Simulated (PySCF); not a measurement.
**One shape, several levels: doublet TlI+**

Wanted: a comparison of 6 runs (U-wB97X/def2-TZVPP, UB3LYP/def2-TZVPP, UM06-2X/def2-TZVPP, UM06-L/def2-TZVPP, UPBE0/def2-TZVPP, USCS-MP2/def2-TZVPP) of doublet TlI+. The job is set up through a Python script.

The calculation is run with PySCF 2.14.0.

4 further runs of the same task are left out: 4 set aside as unsound or not needed.

## (1) The molecule

TlI+: 2 atoms, total charge +1, spin state doublet. SMILES of the parent species: `[I][Tl]`. Geometry: a GFN2-xTB relaxation, a rough one for these elements and not checked as a minimum. That shape belongs to the parent species and isn't relaxed for this state.

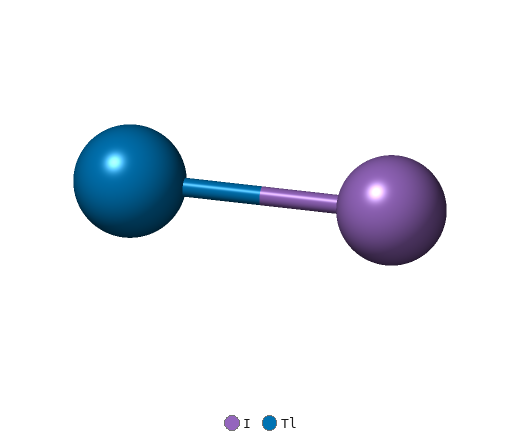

The structure, seen from a chosen angle (iodine purple, thallium blue).

## (2) The energy at U-wB97X/def2-TZVPP (core potential) (run 1)

File job.py:

```python
from pyscf import gto, dft

mol = gto.Mole()
mol.atom = [
    ('I', (0.000000, 0.000000, 0.000000)),
    ('Tl', (0.000000, 0.000000, 2.824060)),
]
mol.charge = 1
mol.ecp = {'I': 'def2-svp', 'Tl': 'def2-svp'}
mol.basis = 'def2-tzvpp'
mol.max_memory = 1860
mol.verbose = 3
mol.spin = 1
mol.build()

mf = dft.UKS(mol)
mf.xc = 'wb97x'
mf.conv_tol = 1e-10
mf.grids.level = 5
mf.kernel()
if not mf.converged:
    mf = mf.newton().run(mf.mo_coeff, mf.mo_occ)

e_tot = mf.e_tot
print('E = %.10f Eh' % e_tot)
```

Run with:

```sh
OMP_NUM_THREADS=1 python job.py
```

Log:

```text
WARN: HOMO -1.15741399501346 >= LUMO -1.15741399501345

WARN: HOMO -0.23268132246878 >= LUMO -0.232681322468774

converged SCF energy = -470.063587754714  <S^2> = 0.75847609  2S+1 = 2.0084582
E = -470.0635877547 Eh
```

Wall time 35 s (1 thread of Arm Neoverse V2, shared host); peak memory 0.5 GiB.

## (3) A single-point energy at UB3LYP/def2-TZVPP (core potential) (run 2)

File geometry.xyz:

```xyz
2

I      0.000000     0.000000     0.000000
Tl     0.000000     0.000000     2.824060
```

File job.py:

```python
from pyscf import gto, dft

molecule = gto.Mole()
molecule.atom = 'geometry.xyz'
molecule.verbose = 4
molecule.basis = 'def2-tzvpp'
molecule.max_memory = 1860
molecule.ecp = 'def2-svp'
molecule.charge = 1
molecule.spin = 1
molecule.build()

mf = dft.UKS(molecule, xc='b3lyp')
mf.grids.level = 5
mf.conv_tol = 1e-10
mf.kernel()
if not mf.converged:
    mf = mf.newton().run(mf.mo_coeff, mf.mo_occ)

e_final = mf.e_tot
print('E = %.10f Eh' % e_final)
```

Run with:

```sh
OMP_NUM_THREADS=1 python job.py
```

Log:

```text
PySCF version 2.14.0

[INPUT] num. atoms = 2
[INPUT] num. electrons = 45
[INPUT] charge = 1
[INPUT] spin (= nelec alpha-beta = 2S) = 1
[INPUT] symmetry False subgroup None
[INPUT] Mole.unit = angstrom
[INPUT] Symbol           X                Y                Z      unit          X                Y                Z       unit  Magmom
[INPUT]  1 I      0.000000000000   0.000000000000   0.000000000000 AA    0.000000000000   0.000000000000   0.000000000000 Bohr   0.0
[INPUT]  2 Tl     0.000000000000   0.000000000000   2.824060000000 AA    0.000000000000   0.000000000000   5.336699959339 Bohr   0.0

nuclear repulsion = 98.3754012779474
number of shells = 32
number of NR pGTOs = 186
number of NR cGTOs = 100
basis = def2-tzvpp
ecp = def2-svp

[... 34 lines left out ...]
WARN: HOMO -1.1345373206623 >= LUMO -1.13453732066231
[... 54 lines left out ...]
converged SCF energy = -470.143922615468  <S^2> = 0.75439442  2S+1 = 2.0043896
E = -470.1439226155 Eh
```

Run time: 17 s. Hardware: 1 thread of Arm Neoverse V2, shared host; peak memory 0.5 GiB.

Runs 3 to 5 aren't shown in full; the table further down has their settings and results.

## (4) A single-point energy at USCS-MP2/def2-TZVPP (core potential) (run 6)

File job.py:

```python
from pyscf import gto, scf, mp

molecule = gto.Mole()
molecule.atom = 'I 0.000000 0.000000 0.000000; Tl 0.000000 0.000000 2.824060'
molecule.max_memory = 1860
molecule.ecp = {'I': 'def2-svp', 'Tl': 'def2-svp'}
molecule.verbose = 4
molecule.charge = 1
molecule.basis = 'def2-tzvpp'
molecule.spin = 1
molecule.build()

hf = scf.UHF(molecule)
hf.conv_tol = 1e-10
hf.kernel()
if not hf.converged:
    hf = hf.newton().run(hf.mo_coeff, hf.mo_occ)

pt = mp.MP2(hf, frozen=8).run()
etot = hf.e_tot + 1.2 * pt.e_corr_os + pt.e_corr_ss / 3
print('E = %.10f Eh' % etot)
```

Run with:

```sh
OMP_NUM_THREADS=1 python job.py
```

Log:

```text
PySCF version 2.14.0

[INPUT] num. atoms = 2
[INPUT] num. electrons = 45
[INPUT] charge = 1
[INPUT] spin (= nelec alpha-beta = 2S) = 1
[INPUT] symmetry False subgroup None
[INPUT] Mole.unit = angstrom
[INPUT] Symbol           X                Y                Z      unit          X                Y                Z       unit  Magmom
[INPUT]  1 I      0.000000000000   0.000000000000   0.000000000000 AA    0.000000000000   0.000000000000   0.000000000000 Bohr   0.0
[INPUT]  2 Tl     0.000000000000   0.000000000000   2.824060000000 AA    0.000000000000   0.000000000000   5.336699959339 Bohr   0.0

nuclear repulsion = 98.3754012779474
number of shells = 32
number of NR pGTOs = 186
number of NR cGTOs = 100
basis = def2-tzvpp
ecp = {'I': 'def2-svp', 'Tl': 'def2-svp'}

[... 85 lines left out ...]
converged SCF energy = -467.973856949825  <S^2> = 0.79025119  2S+1 = 2.0398541
[... 1 line left out ...]
******** <class 'pyscf.mp.ump2.UMP2'> ********
nocc = (np.int64(15), np.int64(14)), nmo = (92, 92)
frozen orbitals 8
E(UMP2) = -468.793073411962  E_corr = -0.819216462137714
E(SCS-UMP2) = -468.697323970922  E_corr = -0.723467021097256
E_corr(same-spin) = -0.299530077078463
E_corr(oppo-spin) = -0.519686385059252
E = -468.6973239709 Eh
```

It took 5.1 s on 1 thread of Arm Neoverse V2, shared host; peak memory 0.28 GiB.

## (5) All runs side by side

| run | level | integration grid | frozen core orbitals | energy (Eh) | HOMO energy (eV) | LUMO energy (eV) | ⟨S²⟩ | wall time |
| --- | --- | --- | --- | --- | --- | --- | --- | --- |
| 1 | U-wB97X/def2-TZVPP (core potential) | 5 | – | -470.063588 | -15.19 | -8.95 | 0.758 | 35 s |
| 2 | UB3LYP/def2-TZVPP (core potential) | 5 | – | -470.143923 | -12.75 | -11.24 | 0.754 | 17 s |
| 3 | UM06-2X/def2-TZVPP (core potential) | 5 | – | -469.796512 | -14.02 | -9.63 | 0.767 | 41 s |
| 4 | UM06-L/def2-TZVPP (core potential) | 5 | – | -470.270407 | -11.72 | -11.41 | 0.754 | 39 s |
| 5 | UPBE0/def2-TZVPP (core potential) | 5 | – | -469.996516 | -12.96 | -10.93 | 0.757 | 18 s |
| 6 | USCS-MP2/def2-TZVPP (core potential) | – | 8 | -468.697324 | -15.39 | -7.15 | 0.790 | 5.1 s |

## (6) Outcome

| quantity | value |
| --- | --- |
| run 6: total energy | -468.69732 Eh |
| run 6: HOMO energy (Hartree–Fock orbitals) (highest over α and β) | -15.39 eV |
| run 6: LUMO energy (Hartree–Fock orbitals) (lowest over α and β) | -7.15 eV |
| run 6: correlation energy (8 core orbitals frozen) | -723.5 mEh |
| run 6: ⟨S²⟩ of the reference determinant | 0.790 |

In words: Totals of different functionals can't be ranked against each other. All runs together took 2.6 min, the longest 41 s.
